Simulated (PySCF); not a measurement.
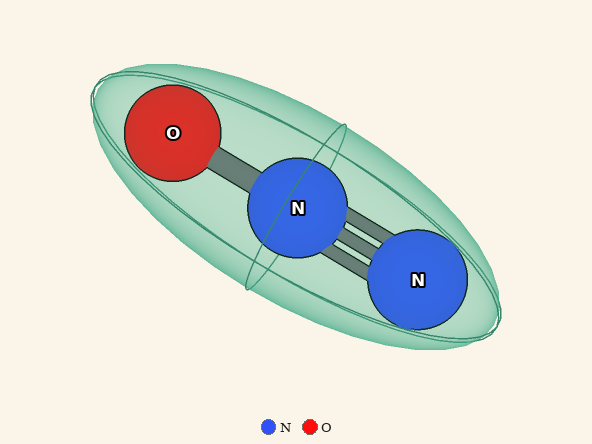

The ellipsoid shows the static dipole polarisability: its half-axes are proportional to the principal values. The computed structure is the end point of a PBE0-D3(BJ)/def2-SVP optimisation. No frequency run is at hand to confirm it as a minimum. Method: CAM-B3LYP/def2-SVPD (PySCF 2.14.0).

Give the principal values, the mean and the anisotropy.

Answer. Principal values 12.5, 12.5, 30.7 bohr³; mean 18.6 bohr³ (2.75 Å³); anisotropy 18.1 bohr³, so the longest axis is 2.45 times the shortest.

Timing: the TDDFT CAM-B3LYP/def2-SVPD run behind this (3 atoms in its input) took 1.5 s of wall time on one thread of Intel Xeon Platinum 8375C, with a peak memory of 0.3 GiB. The host was shared, so the time is rough.
